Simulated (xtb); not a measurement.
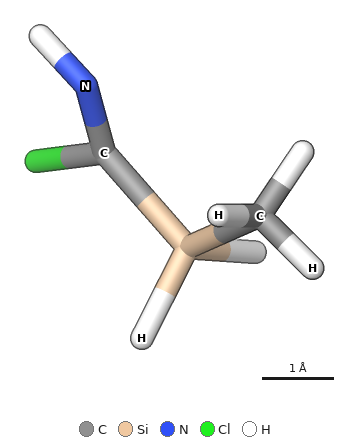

Figure 1. The structure as given in the input (stick view, seen at a tilt). Bond lengths as drawn: C–Cl 1.81 Å, C–H 1.07 to 1.09 Å, C–N 1.25 Å, C–Si 1.81 to 1.97 Å, H–N 1.01 Å and H–Si 1.45 to 1.57 Å.

## C2H6ClNSi: geometry relaxation (part 1 of 2)

- system: C2H6ClNSi, SMILES C[SiH2]C(=N)Cl
- method: GFN-FF, ALPB solvent acetonitrile (xtb 6.7.1)

What the program printed
```
* xtb version 6.7.1
   ID    Z sym.   atoms
    1    6 c      1, 3
    2   14 si     2
    3    7 n      4
    4   17 cl     5
    5    1 h      6-11

           -------------------------------------------------
          |                Calculation Setup                |
           -------------------------------------------------

          program call               : xtb coord -I detailed.inp --alpb acetonitrile --gff --opt lax --molden
          coordinate file            : coord
          omp threads                :                     1

          ==================== Thresholds ====================
          CN  :   150.00000
          rep :   500.00000
          disp:  2500.00000
          HB1 :   250.00000
          HB2 :   450.00000

          Pauling EN used:
          Z : 1  EN :  2.20
          Z : 6  EN :  2.55
          Z : 7  EN :  3.04
          Z :14  EN :  1.90
          Z :17  EN :  3.16
          electric field strengths (au): 0.000

           -------------------------------------------------
          |           Force Field Initialization            |
           -------------------------------------------------

          distances ...
          ----------------------------------------
          generating topology and atomic info file ...
          pair mat ...
          computing topology distances matrix with Floyd-Warshall algo ...
          making topology EEQ charges ...
          #fragments for EEQ constrain: 1
          ----------------------------------------
          generating topology and atomic info file ...
          pair mat ...
          computing topology distances matrix with Floyd-Warshall algo ...
          making topology EEQ charges ...
          #fragments for EEQ constrain: 1
          rings ...
          # BATM   52
          # H in HB   3

  atom   neighbors  erfCN metchar sp-hybrid imet pi  qest     coordinates
    1  c       4    3.47   0.00         3    0    0  -0.075   -2.197857    0.704709    2.176630
    2  si      4    3.50   0.10         3    0    0   0.092    0.005019    1.543746   -0.699159
    3  c       3    2.78   0.00         2    0    1   0.074    1.773797   -1.288154   -1.399425
    4  n       2    1.99   0.00         2    0    1  -0.306    1.862748   -3.297043   -0.159336
    5  cl      1    1.11   0.00         0    0    1  -0.129    3.754920   -1.059770   -4.174097
    6  h       1    0.98   0.00         0    0    0   0.047   -3.359848    2.297952    2.598746
    7  h       1    0.98   0.00         0    0    0   0.047   -1.214434    0.304348    3.887567
    8  h       1    0.97   0.00         0    0    0   0.047   -3.624765   -0.748267    1.872363
    9  h       1    0.96   0.01         0    0    0   0.019    1.617333    3.650563   -0.001831
   10  h       1    0.91   0.03         0    0    0   0.019   -1.621258    2.263746   -3.070487
   11  h       1    0.98   0.00         0    0    0   0.165    2.866522   -4.747432   -0.885607

          #atoms :   11
          #bonds :   10
          #angl  :   16
          #tors  :   18
          #nmol  :   1
          #optfrag :   1
           -------------------------------------------------
          |                   G F N - F F                   |
          |          A general generic force-field          |
          |                  Version 1.0.3                  |
           -------------------------------------------------
      * Solvation model:               ALPB
        Solvent                        acetonitrile
        Parameter file                 internal GFN-FF/ALPB
        Dielectric constant                3.7500E+01
        Reference state                gsolv [1 M gas/solution]
        Free energy shift                  5.3031E-03 Eh       3.3278E+00 kcal/mol
        Temperature                        2.9815E+02 K
        Density                            7.8600E-01 kg/L
        Solvent mass                       4.1050E+01 g/mol
        Interaction kernel             P16
        Born radius scaling (c1)           1.9356E+00
        Born radii integrator          GBOBC
        Born offset                        0.0000E+00 a0       0.0000E+00 AA
        H-bond correction              true
        Ion screening                  false
        Surface tension                    1.0000E-05 Eh       1.5569E+01 dyn/cm
        Grid points                               230 per atom
          Number of HB bonds (bound hydrogen)     72
          Number of HB bonds (unbound hydrogen)   36
          Number of XB bonds                      0

 E+G (total)                   0 d,  0 h,  0 min,  0.000 sec
 distance/D3 list               ...        0 min,  0.000 sec (  0.462%)
 non bonded repulsion           ...        0 min,  0.000 sec (  5.108%)
 dCN                            ...        0 min,  0.000 sec (  2.069%)
 EEQ energy and q               ...        0 min,  0.000 sec (  3.811%)
 D3                             ...        0 min,  0.000 sec (  5.494%)
 EEQ gradient                   ...        0 min,  0.000 sec (  5.518%)
 bonds                          ...        0 min,  0.000 sec (  4.788%)
 bend and torsion               ...        0 min,  0.000 sec (  7.845%)
 bonded ATM                     ...        0 min,  0.000 sec (  3.724%)
 HB/XB (incl list setup)        ...        0 min,  0.000 sec ( 10.359%)
 GBSA                           ...        0 min,  0.000 sec ( 50.689%)

         :::::::::::::::::::::::::::::::::::::::::::::::::::::
         ::                     SUMMARY                     ::
         :::::::::::::::::::::::::::::::::::::::::::::::::::::
         :: total energy              -1.475033846022 Eh    ::
         :: total w/o Gsolv           -1.464975936958 Eh    ::
         :: total w/o Gsasa/hb        -1.467228709732 Eh    ::
         :: gradient norm              0.089374543842 Eh/a0 ::
         ::.................................................::
         :: bond energy               -1.512091786273 Eh    ::
         :: angle energy               0.016049681099 Eh    ::
         :: torsion energy             0.000276437359 Eh    ::
         :: repulsion energy           0.068278996495 Eh    ::
         :: electrostat energy        -0.031272887352 Eh    ::
         :: dispersion energy         -0.005761648354 Eh    ::
         :: HB energy                 -0.000000003600 Eh    ::
         :: XB energy                  0.000000000000 Eh    ::
         :: bonded atm energy         -0.000454726332 Eh    ::
         :: external energy            0.000000000000 Eh    ::
         :: -> Gsolv                  -0.010057909064 Eh    ::
         ::    -> Gborn               -0.002252772774 Eh    ::
         ::    -> Gsasa               -0.011578832341 Eh    ::
         ::    -> Ghb                 -0.001529452023 Eh    ::
         ::    -> Gshift               0.005303148074 Eh    ::
         :: add. restraining           0.000000000000 Eh    ::
         :: total charge               0.000000000000 e     ::
         :::::::::::::::::::::::::::::::::::::::::::::::::::::

      -----------------------------------------------------------
     |                   =====================                   |
     |                        A N C O P T                        |
     |                   =====================                   |
     |               Approximate Normal Coordinate               |
     |                Rational Function Optimizer                |
      -----------------------------------------------------------
      -----------------------------------------------------------
     |                   =====================                   |
     |                        A N C O P T                        |
     |                   =====================                   |
     |               Approximate Normal Coordinate               |
     |                Rational Function Optimizer                |
      -----------------------------------------------------------

          ...................................................
          :                      SETUP                      :
          :.................................................:
          :   optimization level               lax          :
          :   max. optcycles                   200          :
          :   ANC micro-cycles                  20          :
          :   degrees of freedom                24          :
          :.................................................:
          :   RF solver                   davidson          :
          :   write xtbopt.log                true          :
          :   linear?                        false          :
          :   energy convergence         0.2000000E-04 Eh   :
          :   grad. convergence          0.2500000E-02 Eh/α :
          :   maxmium RF displ.          1.0000000          :
          :   Hlow (freq-cutoff)         0.1000000E-01      :
          :   Hmax (freq-cutoff)         5.0000000          :
          :   S6 in model hess.         20.0000000          :
          ...................................................

generating ANC from exact Hessian ...
Using GFN-FF Lindh-Hessian
 Shifting diagonal of input Hessian by    9.5922144532250599E-003
 Lowest  eigenvalues of input Hessian
    0.000000    0.000000    0.000000    0.000000    0.000000    0.000000
    0.010000    0.011975    0.015253    0.024362    0.029318    0.037183
    0.045098    0.074939    0.084539    0.087035    0.109368    0.150426
 Highest eigenvalues
    1.165452    1.218860    1.295150    1.384583    1.978372    2.352268

........................................................................
.............................. CYCLE    1 ..............................
........................................................................
     iter. time                 ...        0 min,  0.000 sec
 * total energy  :    -1.4750338 Eh     change        0.0000000E+00 Eh
   gradient norm :     0.0875507 Eh/α   predicted     0.0000000E+00 (   0.00%)
   displ. norm   :     0.2310032 α      lambda       -0.1281362E-01
   maximum displ.:     0.1140410 α      in ANC's #10, #6, #7, ...

........................................................................
.............................. CYCLE    2 ..............................
........................................................................
     iter. time                 ...        0 min,  0.000 sec
 * total energy  :    -1.4834782 Eh     change       -0.8444350E-02 Eh
   gradient norm :     0.0444906 Eh/α   predicted    -0.6748692E-02 ( -20.08%)
   displ. norm   :     0.1978790 α      lambda       -0.5087818E-02
   maximum displ.:     0.0958789 α      in ANC's #6, #7, #10, ...

........................................................................
.............................. CYCLE    3 ..............................
........................................................................
     iter. time                 ...        0 min,  0.000 sec
 * total energy  :    -1.4862846 Eh     change       -0.2806392E-02 Eh
   gradient norm :     0.0225120 Eh/α   predicted    -0.2643522E-02 (  -5.80%)
   displ. norm   :     0.0828344 α      lambda       -0.8684355E-03
   maximum displ.:     0.0393351 α      in ANC's #1, #6, #5, ...

........................................................................
.............................. CYCLE    4 ..............................
........................................................................
     iter. time                 ...        0 min,  0.000 sec
 * total energy  :    -1.4869170 Eh     change       -0.6324315E-03 Eh
   gradient norm :     0.0142602 Eh/α   predicted    -0.4371990E-03 ( -30.87%)
   displ. norm   :     0.0804122 α      lambda       -0.5489360E-03
   maximum displ.:     0.0467086 α      in ANC's #1, #9, #14, ...

........................................................................
.............................. CYCLE    5 ..............................
........................................................................
     iter. time                 ...        0 min,  0.000 sec
 * total energy  :    -1.4872698 Eh     change       -0.3527645E-03 Eh
   gradient norm :     0.0054559 Eh/α   predicted    -0.2762428E-03 ( -21.69%)
   displ. norm   :     0.0419120 α      lambda       -0.1228968E-03
   maximum displ.:     0.0209067 α      in ANC's #2, #9, #7, ...

........................................................................
.............................. CYCLE    6 ..............................
........................................................................
     iter. time                 ...        0 min,  0.000 sec
 * total energy  :    -1.4873670 Eh     change       -0.9724130E-04 Eh
   gradient norm :     0.0036864 Eh/α   predicted    -0.6155682E-04 ( -36.70%)
   displ. norm   :     0.0586434 α      lambda       -0.1081759E-03
   maximum displ.:     0.0395938 α      in ANC's #2, #7, #9, ...

........................................................................
.............................. CYCLE    7 ..............................
........................................................................
     iter. time                 ...        0 min,  0.000 sec
 * total energy  :    -1.4874377 Eh     change       -0.7066906E-04 Eh
   gradient norm :     0.0031519 Eh/α   predicted    -0.5427567E-04 ( -23.20%)
   displ. norm   :     0.0203333 α      lambda       -0.2160946E-04
   maximum displ.:     0.0143094 α      in ANC's #2, #5, #8, ...
```

Time and hardware: the xtb run behind this (11 atoms in its input) took 0.03 s on one thread of AMD EPYC 9R45 (Zen 5). Command: `xtb coord -I detailed.inp --alpb acetonitrile --gff --opt lax --molden > run.log 2> xtb.err`. The host was shared with other jobs, which can slow a run.
